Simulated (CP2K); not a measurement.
**CH5BClNO (SMILES NB(Cl)CO): GFN1-xTB**

What is the vertical ionisation energy of CH5BClNO at GFN1-xTB? 

The calculation is run with CP2K 2026.2.

6 further runs of the same task are left out: 4 that didn't finish, 2 set aside as unsound or not needed.

## Step 1: The system as given

CH5BClNO has 10 atoms, charge 0, and is taken as a singlet. SMILES: `NB(Cl)CO`. The coordinates come from a PBE0-D4/def2-TZVP relaxation. This is a higher conformer, about 10 kJ/mol above the lowest found by a separate search.

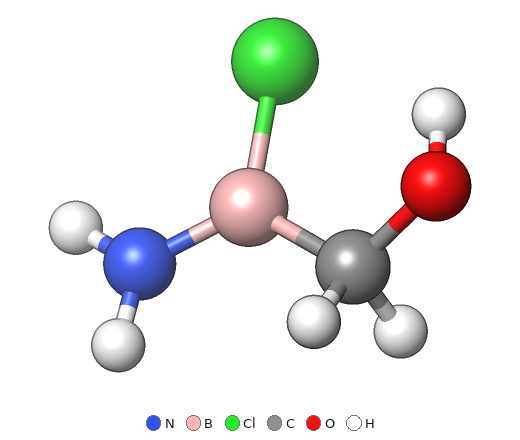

Viewed from a chosen angle; nitrogen blue, boron pink, chlorine green, carbon grey, oxygen red, hydrogen white.

## Step 2: A single-point energy at GFN1-xTB

The input, molecule.inp:

```
&FORCE_EVAL
    METHOD Quickstep
    &DFT
        CHARGE 0
        MULTIPLICITY 1
        &QS
            METHOD XTB
            EPS_DEFAULT 1.0E-10
            &XTB
                GFN_TYPE 1
                CHECK_ATOMIC_CHARGES F
            &END XTB
        &END QS
        &POISSON
            PERIODIC NONE
            POISSON_SOLVER ANALYTIC
        &END POISSON
        &SCF
            SCF_GUESS ATOMIC
            EPS_SCF 1.0E-07
            MAX_SCF 80
            &DIAGONALIZATION
                ALGORITHM STANDARD
            &END DIAGONALIZATION
            &MIXING
                METHOD BROYDEN_MIXING
                ALPHA 0.3
                NBUFFER 8
            &END MIXING
        &END SCF
        &PRINT
            &MOMENTS
                PERIODIC F
                REFERENCE COM
                MAX_MOMENT 1
            &END MOMENTS
            &MO ON
                ENERGIES T
                OCCUPATION_NUMBERS T
                NDIGITS 6
                &EACH
                    QS_SCF 0
                &END EACH
                ADD_LAST NUMERIC
            &END MO
            &HIRSHFELD OFF
            &END HIRSHFELD
        &END PRINT
    &END DFT
    &SUBSYS
        &CELL
            ABC [angstrom] 14.3 13.2 12.7
            PERIODIC NONE
        &END CELL
        &COORD
            N      5.660850     7.380700     6.815800
            B      7.010950     7.068900     6.824600
            Cl     8.120550     8.142000     7.718200
            C      7.626950     5.845800     6.042800
            O      8.866650     5.366700     6.521800
            H      5.281750     8.196000     7.265900
            H      4.978050     6.807200     6.350800
            H      6.924750     5.004000     6.056800
            H      7.712150     6.141600     4.981800
            H      9.321950     6.101900     6.944200
        &END COORD
    &END SUBSYS
&END FORCE_EVAL

&GLOBAL
    PROJECT_NAME molecule
    RUN_TYPE ENERGY
    PRINT_LEVEL MEDIUM
&END GLOBAL
```

On the command line:

```
$ OMP_NUM_THREADS=1 cp2k.psmp molecule.inp > molecule.out
```

What it wrote:

```text
CP2K| version string:                                       CP2K version 2026.2
[...]
 GLOBAL| Method name                                                        CP2K
[...]
 GLOBAL| Run type                                                         ENERGY
[...]
                             - Atoms:                                         10
[...]
                             - Spherical basis functions:                     35
[...]
 Number of electrons:                                                         30
[...]
     1 NoMix/Diag. 0.30E+00    0.0     0.47055525       -18.3496421643 -1.83E+01
[...]
    78 Broy./Diag. 0.30E+00    0.0     0.00000009       -18.4544674861 -1.16E-07
  *** SCF run converged in    78 steps ***
[...]
 TB_DIPOLE| Moment [Debye]         -3.24572101       1.00874064      -0.76859830
 TB_DIPOLE| Derivative [a.u.]       0.00000000       0.00000000       0.00000000
[...]
 ENERGY| Total FORCE_EVAL ( QS ) energy [hartree]            -18.454467486095627
[...]
```

It took 0.32 s on 1 thread of Arm Neoverse V2, shared host.

## Step 3: The doublet cation at the same level

The input, qs.inp:

```
&FORCE_EVAL
   METHOD QS
   &DFT
      CHARGE 1
      MULTIPLICITY 2
      UKS T
      &QS
         METHOD XTB
         EPS_DEFAULT 1.0E-10
         &XTB
            GFN_TYPE 1
            CHECK_ATOMIC_CHARGES F
         &END XTB
      &END QS
      &POISSON
         PERIODIC NONE
         POISSON_SOLVER ANALYTIC
      &END POISSON
      &SCF
         SCF_GUESS ATOMIC
         EPS_SCF 1.0E-07
         MAX_SCF 40
         &OT ON
            MINIMIZER CG
            PRECONDITIONER FULL_SINGLE_INVERSE
         &END OT
         &OUTER_SCF
            EPS_SCF 1.0E-07
            MAX_SCF 10
         &END OUTER_SCF
      &END SCF
      &PRINT
         &MOMENTS
            PERIODIC F
            REFERENCE COM
            MAX_MOMENT 1
         &END MOMENTS
         &MO_CUBES
            NLUMO 3
            NHOMO -1
            WRITE_CUBE F
         &END MO_CUBES
         &HIRSHFELD OFF
         &END HIRSHFELD
      &END PRINT
   &END DFT
   &SUBSYS
      &CELL
         ABC [angstrom] 14.3 13.2 12.7
         PERIODIC NONE
      &END CELL
      &COORD
         N      5.660850     7.380700     6.815800
         B      7.010950     7.068900     6.824600
         Cl     8.120550     8.142000     7.718200
         C      7.626950     5.845800     6.042800
         O      8.866650     5.366700     6.521800
         H      5.281750     8.196000     7.265900
         H      4.978050     6.807200     6.350800
         H      6.924750     5.004000     6.056800
         H      7.712150     6.141600     4.981800
         H      9.321950     6.101900     6.944200
      &END COORD
   &END SUBSYS
&END FORCE_EVAL
&GLOBAL
   PROJECT qs
   RUN_TYPE ENERGY
   PRINT_LEVEL MEDIUM
&END GLOBAL
```

On the command line:

```
$ OMP_NUM_THREADS=1 cp2k.psmp -i qs.inp -o qs.out
```

What it wrote:

```text
CP2K| version string:                                       CP2K version 2026.2
[...]
 GLOBAL| Method name                                                        CP2K
[...]
 GLOBAL| Run type                                                         ENERGY
[...]
                             - Atoms:                                         10
[...]
                             - Spherical basis functions:                     35
[...]
 Number of electrons:                                                         15
[...]
     1 OT CG       0.80E-01    0.0     0.05441951       -17.7248431581 -1.77E+01
[...]
    10 OT CG       0.45E+00    0.0     0.00000008       -17.9020395226 -2.44E-12
  *** SCF run converged in    10 steps ***
[...]
 TB_DIPOLE| Moment [Debye]         -3.46732869       1.11074538      -1.24596706
 TB_DIPOLE| Derivative [a.u.]       0.00000000       0.00000000       0.00000000
[...]
 ENERGY| Total FORCE_EVAL ( QS ) energy [hartree]            -17.902039522570441
[...]
```

Wall time 0.99 s (1 thread of Arm Neoverse V2, shared host).

## Step 4: Outcome

Level: GFN1-xTB.

| quantity | value |
| --- | --- |
| singlet CH5BClNO: total energy | -18.45447 Eh |
| singlet CH5BClNO: dipole moment (from atomic charges alone) | 3.48 D |
| singlet CH5BClNO: HOMO energy | -12.04 eV |
| singlet CH5BClNO: dispersion energy | -8.35 kJ/mol |
| doublet cation: total energy | -17.90204 Eh |
| doublet cation: HOMO energy (highest over α and β) | -18.00 eV |
| doublet cation: dispersion energy | -8.35 kJ/mol |
| vertical ionisation energy (to the doublet cation) | 15.032 eV |

The vertical ionisation energy comes to 15.03 eV (347 kcal/mol). xTB total energies overstate such differences by several eV unless an empirical shift is taken off; none is applied here. The dipole (singlet CH5BClNO) comes from point charges on the atoms alone, without atomic dipoles, so it is partial.
